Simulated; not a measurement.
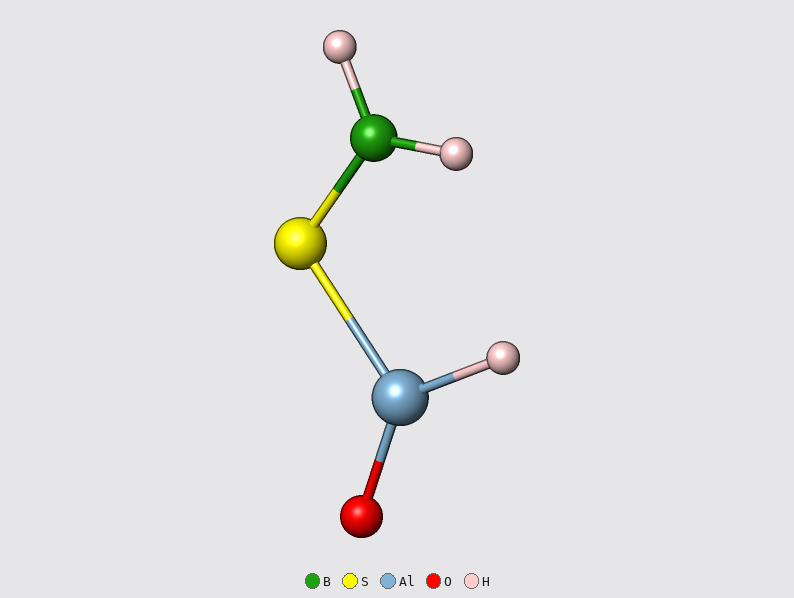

Charge −1, singlet. Computed geometry: PBE0-D4/def2-TZVPD optimisation. No frequency run is at hand to confirm it as a minimum. Method: RKS PBE0-D4/def2-TZVPPD.

Computed properties:

The species is AlBH₃OS⁻.
- HOMO energy (Kohn–Sham orbital): −1.72 eV
- dispersion correction: −13.9 kJ/mol

Run time: the PBE0-D4/def2-TZVPPD run behind this (7 atoms in its input) needed 2.9 s on 2 threads of Intel Xeon Platinum 8488C. The host was shared, and the program was a development build.
